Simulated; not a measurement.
A series of calculations on C₂H₂ClSi

Part 1: Relaxation

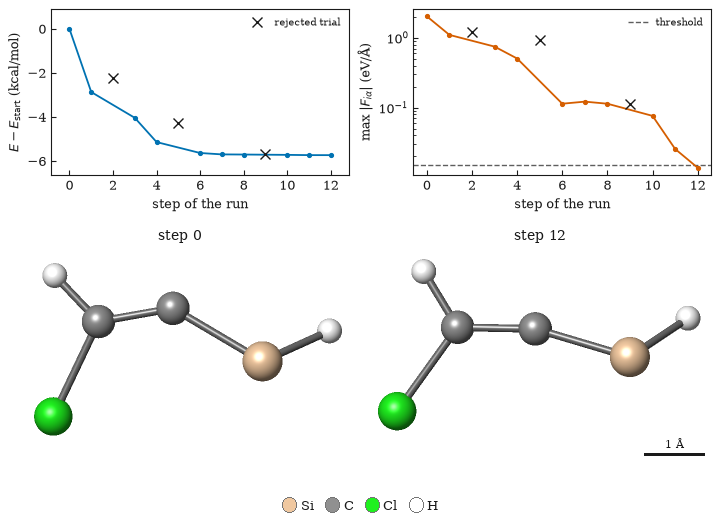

First and last geometry of a relaxation of C2H2ClSi (multiplicity 2), with the history of the run. A ball-and-stick model, seen face on.

The run was meant to prepare an end point of a later path (torsion) calculation, from a guessed geometry; whether the relaxed structure still is that end point isn't judged here.

All numbers below come from UKS PBE/def2-SVP. Settings: collinear spin; force threshold 0.015 eV/Å; at most 40 steps.

### Read the history and describe the run.

It converged. Over 9 accepted moves (12 points after the start) the energy falls by 5.73 kcal/mol. The largest force component goes from 2 to 0.014 eV/Å. The line search rejected the trial steps at points 2, 5, 9 of the run, counted from 0. A C atom moves most after the best rigid fit: 0.35 Å. By element the largest moves are C 0.35 Å, Cl 0.29 Å, H 0.22 Å, Si 0.20 Å. Among the contacts that change: H–Si 1.471 → 1.526 Å, C–Si 1.783 → 1.740 Å, C–Cl 1.787 → 1.753 Å, C–C 1.301 → 1.331 Å. Among the angles between lasting bonds that change: Si–C–C 140.2° → 163.7°, C–Si–H 112.2° → 106.5°, Cl–C–H 109.5° → 111.8°. Among other motions, groups turn about C–C by about 25°.

Part 2: Relaxation

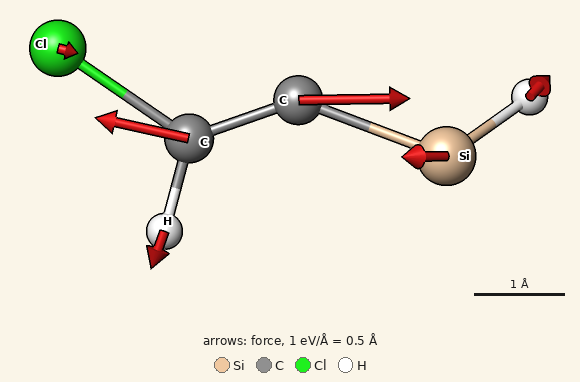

Starting geometry of C₂H₂ClSi (multiplicity 2) with the computed forces as red arrows. The picture is a ball-and-stick view, seen face on.

The run was meant to prepare an end point of a later path (torsion) calculation, from a guessed geometry; whether the relaxed structure still is that end point isn't judged here.

These are results of UKS PBE/def2-SVP, not measurements.

Input file:
```yaml
crystal:
  periodic: [false, false, false]
  atoms:
    - { symbol: Si, position_ang: [-0.53051, 1.09667, -1.36736] }
    - { symbol: C, position_ang: [-0.17229, 0.44755, 0.25371] }
    - { symbol: C, position_ang: [0.54345, -0.47741, 0.82364] }
    - { symbol: Cl, position_ang: [0.69524, -0.76112, 2.58102] }
    - { symbol: H, position_ang: [-1.97411, 1.27281, -1.58852] }
    - { symbol: H, position_ang: [1.17329, -1.17149, 0.29077] }
magnetization:
  spin_polarized: true
  initial_magnetization: 1
basis:
  gaussian: { orbitals: def2-SVP }
hamiltonian:
  xc: pbe
relax:
  f_tol: 0.015
  max_steps: 40
```

Run as
```bash
dft run input.yaml --threads 2 --pin off --max-ram 3072MiB --backend cpu --events-out ev --progress --plain --runs-dir out
```

Q: Is this structure relaxed? If not, where do the atoms go?

A: It isn't relaxed: the largest force vector, on C2, is 2.53 eV/Å. The final displacements have little in common with the starting forces (cosine between the two patterns 0.20). Over 8 accepted moves (10 points after the start) the energy falls by 22.7 kJ/mol. Largest force component: 1.9 eV/Å at the start, 0.0085 eV/Å at the end. The line search rejected the trial steps at points 2, 8 of the run, counted from 0. The largest moves after the best rigid fit, 0.31 Å, are those of C2 and Cl4. By element the largest moves are C 0.31 Å, Cl 0.31 Å, H 0.24 Å, Si 0.18 Å. Among the contacts that change: Si1–H5 1.471 → 1.526 Å, Si1–C2 1.783 → 1.737 Å, C3–Cl4 1.787 → 1.752 Å, C2–C3 1.301 → 1.331 Å. Bond angles that change, for instance: Si1–C2–C3 140.2° → 162.0°, C2–Si1–H5 112.2° → 107.0°, C2–C3–Cl4 126.2° → 122.8°.

Part 3: Path

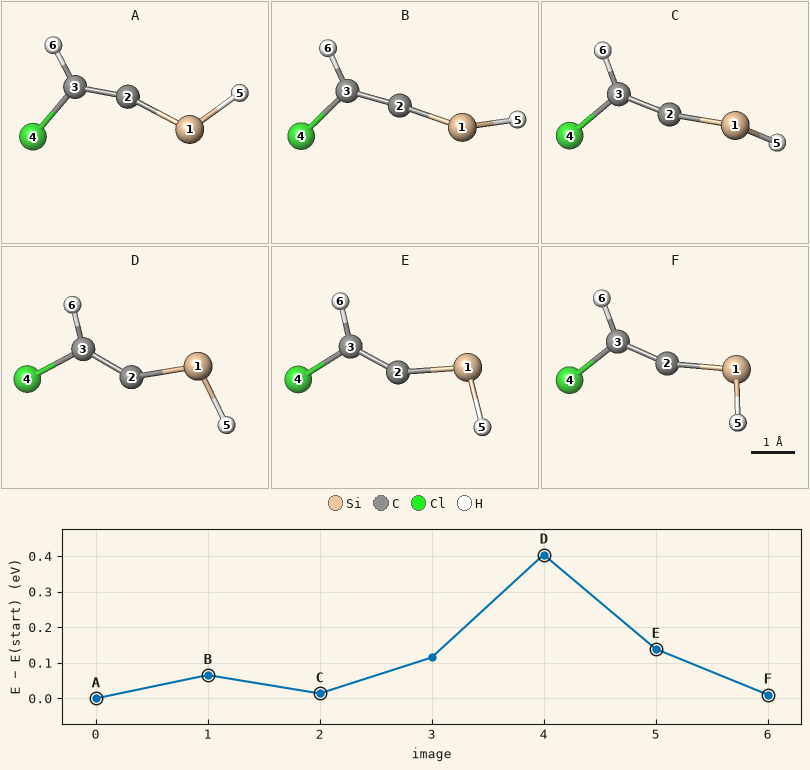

NEB run on C₂H₂ClSi (multiplicity 2). Images are numbered from 0 (start) to 6 (end). Frames A to F are images 0, 1, 2, 4, 5, 6. Style: ball-and-stick. Shown at a tilt.

Level of theory: UKS PBE/def2-SVP. Settings: 5 movable images; climbing image; force threshold 0.05 eV/Å; iteration limit 60; starting path by image-dependent pair potential.

> What happens along the path, and what is the barrier?

The path has more than one stage, and so few images may leave a stage unresolved. No bond forms or breaks between the ends. Among the angles between lasting bonds that change up to the highest image: Si1–C2–C3 163.7° → 139.9°, C2–Si1–H5 106.5° → 100.0°. Forward barrier 0.40 eV, backward barrier 0.39 eV, with image 4 at the top; the reaction energy is +0.01 eV. The profile has 2 maxima (images 1, 4) with a dip at image 2 (+0.01 eV), so the process runs in steps. The band converged in 49 iterations. The largest component of the band force went from 1.1 to 0.029 eV/Å. The climbing image converged on the top of the path. Its vibrational analysis gives one imaginary mode (815i cm⁻¹), as a transition state must have.

The run took 6.4 min on 2 threads of Arm Neoverse V1 (shared host), peak memory 0.15 GiB.
